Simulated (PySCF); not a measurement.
**Single-point calculation, with input and output: TiH₂**

- system: TiH₂
- method: RKS-based B3LYP, Ti def2-TZVP, H def2-TZVP; non-relativistic Hamiltonian; density fitting (PySCF 2.14.0)

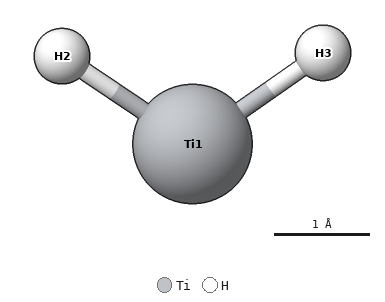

Figure 1. The structure as given in the input (ball-and-stick view, seen at a tilt; atoms are numbered from 1 in the order of the input). Sticks mark near contacts. Bond lengths as drawn: H–Ti 1.68 Å.

### Results in brief

- outcome: converged
- SCF energy: −850.528753 hartree
- hardware: 2 threads of Arm Neoverse V1, 24 GiB of memory available, shared host
- wall time: 2.6 s (CPU time 4.1 s)
- peak memory: 0.29 GiB

### Input file
```python
from pyscf import gto, scf, dft
mol = gto.M(atom='''
Ti     0.000000     0.000000     0.000000
H      1.376200     0.000000     0.963600
H     -1.376200     0.000000     0.963600''',
    basis={'Ti': 'def2-TZVP', 'H': 'def2-TZVP'},
    charge=0, spin=0)
mf = dft.RKS(mol, xc='B3LYP')
mf.grids.atom_grid = (50, 194)
aux = {'Ti': 'def2-universal-JKFIT', 'H': 'def2-universal-JKFIT'}
mf = mf.density_fit(auxbasis=aux)
mf.conv_tol = 1e-08
mf.diis_space = 10
mf.max_cycle = 60
mf.init_guess = 'minao'
mf.verbose = 4
mf.kernel()
```

The script is an equivalent of the set-up of the self-consistent field. The run itself was carried out by a driver, which started from the orbitals of the step before it where there was one and computed the further properties.

Command:
```bash
OMP_NUM_THREADS=2 python axn.py task.json out
```

### What the program printed
```
init E= -850.2461431627
  HOMO = -0.158919902217893  LUMO = -0.149379514776429  gap/eV = 0.25961
cycle= 1 E= -850.487644480005  delta_E= -0.242  |g|= 0.286  |ddm|= 1.69
  HOMO = -0.190373623029376  LUMO = -0.133775744962307  gap/eV = 1.54011
cycle= 2 E= -850.483215203915  delta_E= 0.00443  |g|= 0.365  |ddm|= 0.765
  HOMO = -0.162133013257687  LUMO = -0.0971639585874376  gap/eV = 1.76790
cycle= 3 E= -850.518823272845  delta_E= -0.0356  |g|= 0.149  |ddm|= 0.405
  HOMO = -0.181836808610094  LUMO = -0.120621188656289  gap/eV = 1.66576
cycle= 4 E= -850.524305775649  delta_E= -0.00548  |g|= 0.0516  |ddm|= 0.187
  HOMO = -0.178694750150219  LUMO = -0.113404445450109  gap/eV = 1.77664
cycle= 5 E= -850.525761568532  delta_E= -0.00146  |g|= 0.0214  |ddm|= 0.0932
  HOMO = -0.178640338061444  LUMO = -0.109743333914039  gap/eV = 1.87478
cycle= 6 E= -850.52720409508  delta_E= -0.00144  |g|= 0.0152  |ddm|= 0.14
  HOMO = -0.176768284191176  LUMO = -0.105964321990034  gap/eV = 1.92667
cycle= 7 E= -850.52835969127  delta_E= -0.00116  |g|= 0.00906  |ddm|= 0.184
  HOMO = -0.174190033194993  LUMO = -0.104762131062552  gap/eV = 1.88923
cycle= 8 E= -850.528675654257  delta_E= -0.000316  |g|= 0.00289  |ddm|= 0.106
  HOMO = -0.172966175142582  LUMO = -0.103568977479697  gap/eV = 1.88839
cycle= 9 E= -850.528749843687  delta_E= -7.42e-05  |g|= 0.00188  |ddm|= 0.0744
  HOMO = -0.172540180145227  LUMO = -0.103875642567982  gap/eV = 1.86846
cycle= 10 E= -850.5287512105  delta_E= -1.37e-06  |g|= 0.000767  |ddm|= 0.0034
  HOMO = -0.172510795070699  LUMO = -0.103817789912525  gap/eV = 1.86923
cycle= 11 E= -850.528752437989  delta_E= -1.23e-06  |g|= 0.000478  |ddm|= 0.00911
  HOMO = -0.172379474642505  LUMO = -0.103839857695173  gap/eV = 1.86506
cycle= 12 E= -850.528752547177  delta_E= -1.09e-07  |g|= 2.96e-05  |ddm|= 0.00235
  HOMO = -0.172377032710257  LUMO = -0.103850677332481  gap/eV = 1.86470
cycle= 13 E= -850.52875254784  delta_E= -6.63e-10  |g|= 9.32e-06  |ddm|= 0.000175
  HOMO = -0.172380785106229  LUMO = -0.103852822163863  gap/eV = 1.86474
```

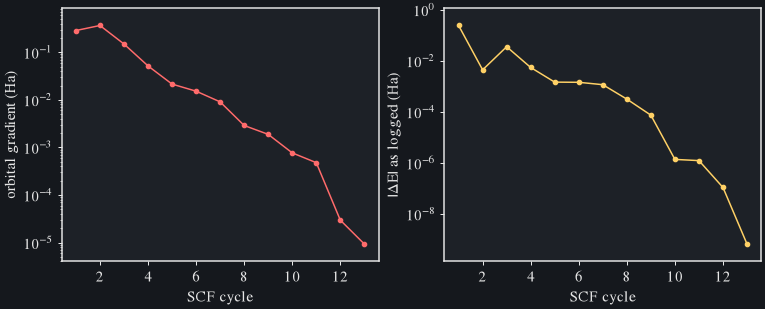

Figure 2. Convergence of the self-consistent field: orbital gradient and size of the energy change against the SCF cycle. The residual falls almost steadily, with no more than small rises.

```
Extra cycle  E= -850.528752547776  delta_E= 6.45e-11  |g|= 2.11e-05  |ddm|= 3.01e-05
converged SCF energy = -850.528752547776
```
